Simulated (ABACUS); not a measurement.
Band-structure run, with input and output: PbHNO4 (part 1 of 2)

System: PbHNO4 (P1, 7 atoms in the cell).
Method: Kohn-Sham DFT of a periodic cell, PBE, unnamed-code NC PBE, no spin polarisation (ABACUS 3.10.1).

The structure was built on a prototype by a generator; it need not be a known phase. It belongs to a series of runs on one base structure; here: bands on the converged density.

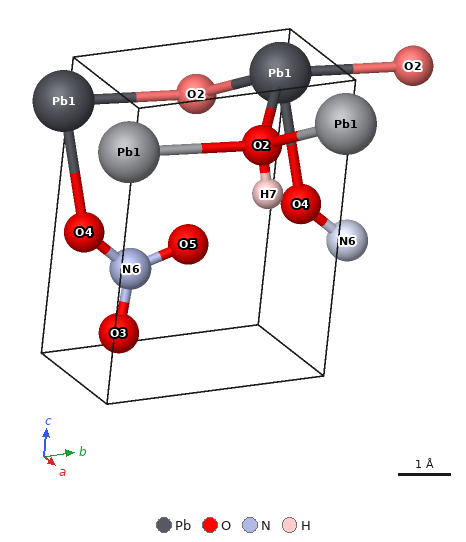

*The structure as given in the input (ball-and-stick view of the cell of the calculation, seen slightly off an axis; neighbours outside the cell are drawn fainter; atoms are numbered from 1 in the order of the input). An atom can appear more than once, as a periodic image.*

### Input
```
INPUT_PARAMETERS
suffix              HPbNO4
calculation         nscf
basis_type          lcao
pseudo_dir          ./
orbital_dir         ./
symmetry            -1
dft_functional      pbe
ecutwfc             100.0
pseudo_rcut         7
nspin               1
nbands              30
ks_solver           genelpa
smearing_method     fd
smearing_sigma      0.00367493
scf_thr             1e-07
scf_nmax            100
mixing_type         broyden
mixing_beta         0.7
init_chg            file
out_band            1
```

### File STRU
```
ATOMIC_SPECIES
Pb 207.2000 Pb.upf
O 15.9990 O.upf
N 14.0070 N.upf
H 1.0080 H.upf

NUMERICAL_ORBITAL
Pb_confined-atom_8au_1s1p1d.orb
O_confined-atom_6au_1s1p.orb
N_confined-atom_6au_1s1p.orb
H_confined-atom_6au_1s.orb

LATTICE_CONSTANT
1.8897261246

LATTICE_VECTORS
4.2040661900 0.0000000000 0.0000000000
2.0217232450 3.8395127222 0.0000000000
2.0468647309 1.2790005862 6.2813113400

ATOMIC_POSITIONS
Direct

Pb
0.0
1
0.1442600000 0.9287200000 0.8835200000 1 1 1

O
0.0
4
0.8310800000 0.6505600000 0.7840500000 1 1 1
0.3869400000 0.2238000000 0.1129500000 1 1 1
0.3110400000 0.0357600000 0.4585600000 1 1 1
0.0772600000 0.6063300000 0.3227500000 1 1 1

N
0.0
1
0.2567000000 0.2886100000 0.3017100000 1 1 1

H
0.0
1
0.8914500000 0.6820200000 0.6279600000 1 1 1
```

### File KPT
```
K_POINTS
11
Line
0.00000000 0.00000000 0.50000000 6 // X
0.00000000 0.00000000 0.00000000 6 // G
0.50000000 0.00000000 0.00000000 1 // Y
0.50000000 0.00000000 0.50000000 6 // L
0.00000000 0.00000000 0.00000000 6 // G
0.00000000 0.50000000 0.00000000 1 // Z
0.00000000 0.50000000 0.50000000 6 // N
0.00000000 0.00000000 0.00000000 6 // G
0.50000000 0.50000000 0.00000000 1 // M
0.50000000 0.50000000 0.50000000 6 // R
0.00000000 0.00000000 0.00000000 1 // G
```

Hardware: 4 threads of Intel Xeon (Granite Rapids), 128 GiB of memory available, shared host.

Run as:
```bash
OMP_NUM_THREADS=1 mpirun -np 4 abacus > log
```

### Log
```
ABACUS v3.10.1

               Atomic-orbital Based Ab-initio Computation at UStc

 ------------------------------------------------------------------------------------

 READING GENERAL INFORMATION
                           global_out_dir = OUT.HPbNO4/
                           global_in_card = INPUT
                               pseudo_dir = ./
                              orbital_dir = ./
                                    DSIZE = 4
                                    GSIZE = 1

 READING UNITCELL INFORMATION
                                    ntype = 4
                  lattice constant (Bohr) = 1.88973
              lattice constant (Angstrom) = 1

 READING ATOM TYPE 1
                               atom label = Pb
                      L=0, number of zeta = 1
                      L=1, number of zeta = 1
                      L=2, number of zeta = 1
             number of atom for this type = 1

 READING ATOM TYPE 2
                               atom label = O
                      L=0, number of zeta = 1
                      L=1, number of zeta = 1
             number of atom for this type = 4

 READING ATOM TYPE 3
                               atom label = N
                      L=0, number of zeta = 1
                      L=1, number of zeta = 1
             number of atom for this type = 1

 READING ATOM TYPE 4
                               atom label = H
                      L=0, number of zeta = 1
             number of atom for this type = 1

                        TOTAL ATOM NUMBER = 7
DIRECT COORDINATES
    atom                   x                   y                   z     mag                  vx                  vy                  vz
taud_Pb1            0.1442600000        0.9287200000        0.8835200000  0.0000        0.0000000000        0.0000000000        0.0000000000
taud_O1            0.8310800000        0.6505600000        0.7840500000  0.0000        0.0000000000        0.0000000000        0.0000000000
taud_O2            0.3869400000        0.2238000000        0.1129500000  0.0000        0.0000000000        0.0000000000        0.0000000000
taud_O3            0.3110400000        0.0357600000        0.4585600000  0.0000        0.0000000000        0.0000000000        0.0000000000
taud_O4            0.0772600000        0.6063300000        0.3227500000  0.0000        0.0000000000        0.0000000000        0.0000000000
taud_N1            0.2567000000        0.2886100000        0.3017100000  0.0000        0.0000000000        0.0000000000        0.0000000000
taud_H1            0.8914500000        0.6820200000        0.6279600000  0.0000        0.0000000000        0.0000000000        0.0000000000

                          Volume (Bohr^3) = 684.215
                             Volume (A^3) = 101.39

 Lattice vectors: (Cartesian coordinate: in unit of a_0)
             +4.20407                  +0                  +0
             +2.02172            +3.83951                  +0
             +2.04686              +1.279            +6.28131
 Reciprocal vectors: (Cartesian coordinate: in unit of 2 pi/a_0)
            +0.237865            -0.12525          -0.0520088
                   -0            +0.26045          -0.0530328
                   +0                  -0           +0.159202
 The esolver type has been set to : ksdft_lcao

                PAO radial cut off (Bohr) = 7

 Read in pseudopotential file is Pb.upf
                     pseudopotential type = NC
          exchange-correlation functional = PBE
                 nonlocal core correction = 1
                        valence electrons = 14
                                     lmax = 3
                           number of zeta = 3
                     number of projectors = 9
                           L of projector = 0
                           L of projector = 0
                           L of projector = 0
                           L of projector = 1
                           L of projector = 1
                           L of projector = 1
                           L of projector = 2
                           L of projector = 2
                           L of projector = 3
                PAO radial cut off (Bohr) = 7

 Read in pseudopotential file is O.upf
                     pseudopotential type = NC
          exchange-correlation functional = PBE
                 nonlocal core correction = 1
                        valence electrons = 6
                                     lmax = 2
                           number of zeta = 2
                     number of projectors = 5
                           L of projector = 0
                           L of projector = 0
                           L of projector = 1
                           L of projector = 1
                           L of projector = 2
                PAO radial cut off (Bohr) = 7

 Read in pseudopotential file is N.upf
                     pseudopotential type = NC
          exchange-correlation functional = PBE
                 nonlocal core correction = 1
                        valence electrons = 5
                                     lmax = 1
                           number of zeta = 2
                     number of projectors = 4
                           L of projector = 0
                           L of projector = 0
                           L of projector = 1
                           L of projector = 1
                PAO radial cut off (Bohr) = 7

 Read in pseudopotential file is H.upf
                     pseudopotential type = NC
          exchange-correlation functional = PBE
                 nonlocal core correction = 0
                        valence electrons = 1
                                     lmax = 1
                           number of zeta = 1
                     number of projectors = 3
                           L of projector = 0
                           L of projector = 0
                           L of projector = 1
     initial pseudo atomic orbital number = 30

 SETUP THE ELECTRONS NUMBER
            electron number of element Pb = 14
      total electron number of element Pb = 14
             electron number of element O = 6
       total electron number of element O = 24
             electron number of element N = 5
       total electron number of element N = 5
             electron number of element H = 1
       total electron number of element H = 1
            AUTOSET number of electrons:  = 44
                           occupied bands = 22
                                   NLOCAL = 30
                                   NBANDS = 30
                                   NBANDS = 30
                                   NLOCAL = 30

%%%%%%%%%%%%%%%%%%%%%%%%%%%%%%%%%%%%%%%%%%%%%%%%%%%%%%%%%%%%%%%%%%%%%%%%%%%%%%%%%%%%%%%%%%%%%%%%%%%%%%%%%%
 Warning: the number of valence electrons in pseudopotential > 4 for Pb: [Xe] 4f14 5d10 6s2 6p2
 Pseudopotentials with additional electrons can yield (more) accurate outcomes, but may be less efficient.
 If you're confident that your chosen pseudopotential is appropriate, you can safely ignore this warning.
%%%%%%%%%%%%%%%%%%%%%%%%%%%%%%%%%%%%%%%%%%%%%%%%%%%%%%%%%%%%%%%%%%%%%%%%%%%%%%%%%%%%%%%%%%%%%%%%%%%%%%%%%%

 SETUP THE PLANE WAVE BASIS
 energy cutoff for charge/potential (unit:Ry) = 400
            fft grid for charge/potential = [ 54, 54, 81 ]
                        fft grid division = [ 3, 3, 3 ]
        big fft grid for charge/potential = [ 18, 18, 27 ]
                                     nbxx = 2268
                                     nrxx = 61236

 SETUP PLANE WAVES FOR CHARGE/POTENTIAL
                    number of plane waves = 92445
                         number of sticks = 1835

 PARALLEL PW FOR CHARGE/POTENTIAL
     PROC   COLUMNS(POT)             PW
        1            459          23112
        2            458          23109
        3            459          23113
        4            459          23111
 --------------- sum -------------------
        4           1835          92445
                            number of |g| = 20832
                                  max |g| = 36.1819
                                  min |g| = 0.0777922

----------- Double Check Mixing Parameters Begin ------------
mixing_type: broyden
mixing_beta: 0.7
mixing_gg0: 1
mixing_gg0_min: 0.1
mixing_ndim: 8
----------- Double Check Mixing Parameters End ------------

 SETUP K-POINTS
                                    nspin = 1
                                   nkstot = 46
K-POINTS DIRECT COORDINATES
 KPOINTS    DIRECT_X    DIRECT_Y    DIRECT_Z  WEIGHT
       1  0.00000000  0.00000000  0.50000000  1.0000
       2  0.00000000  0.00000000  0.41666667  1.0000
       3  0.00000000  0.00000000  0.33333333  1.0000
       4  0.00000000  0.00000000  0.25000000  1.0000
       5  0.00000000  0.00000000  0.16666667  1.0000
       6  0.00000000  0.00000000  0.08333333  1.0000
       7  0.00000000  0.00000000  0.00000000  1.0000
       8  0.08333333  0.00000000  0.00000000  1.0000
       9  0.16666667  0.00000000  0.00000000  1.0000
      10  0.25000000  0.00000000  0.00000000  1.0000
      11  0.33333333  0.00000000  0.00000000  1.0000
      12  0.41666667  0.00000000  0.00000000  1.0000
      13  0.50000000  0.00000000  0.00000000  1.0000
      14  0.50000000  0.00000000  0.50000000  1.0000
      15  0.41666667  0.00000000  0.41666667  1.0000
      16  0.33333333  0.00000000  0.33333333  1.0000
      17  0.25000000  0.00000000  0.25000000  1.0000
      18  0.16666667  0.00000000  0.16666667  1.0000
      19  0.08333333  0.00000000  0.08333333  1.0000
      20  0.00000000  0.00000000  0.00000000  1.0000
      21  0.00000000  0.08333333  0.00000000  1.0000
      22  0.00000000  0.16666667  0.00000000  1.0000
      23  0.00000000  0.25000000  0.00000000  1.0000
      24  0.00000000  0.33333333  0.00000000  1.0000
      25  0.00000000  0.41666667  0.00000000  1.0000
      26  0.00000000  0.50000000  0.00000000  1.0000
      27  0.00000000  0.50000000  0.50000000  1.0000
      28  0.00000000  0.41666667  0.41666667  1.0000
      29  0.00000000  0.33333333  0.33333333  1.0000
      30  0.00000000  0.25000000  0.25000000  1.0000
[... 16 further k points ...]

           k-point number in this process = 46
       minimum distributed K point number = 46

[... K-POINTS CARTESIAN COORDINATES: 46 rows ...]

[... K-POINTS DIRECT COORDINATES: 46 rows ...]

 SETUP PLANE WAVES FOR WAVE FUNCTIONS
     energy cutoff for wavefunc (unit:Ry) = 100
              fft grid for wave functions = [ 54, 54, 81 ]
                    number of plane waves = 13299
                         number of sticks = 505

 PARALLEL PW FOR WAVE FUNCTIONS
     PROC   COLUMNS(POT)             PW
        1            126           3325
        2            127           3324
        3            126           3325
        4            126           3325
 --------------- sum -------------------
        4            505          13299

 SET NONLOCAL PSEUDOPOTENTIAL PROJECTORS
 SET NONLOCAL PSEUDOPOTENTIAL PROJECTORS
 SET NONLOCAL PSEUDOPOTENTIAL PROJECTORS
 SET NONLOCAL PSEUDOPOTENTIAL PROJECTORS
 max number of nonlocal projetors among all species is 9

 -------------------------------------------
 NONSELF-CONSISTENT
 -------------------------------------------
```
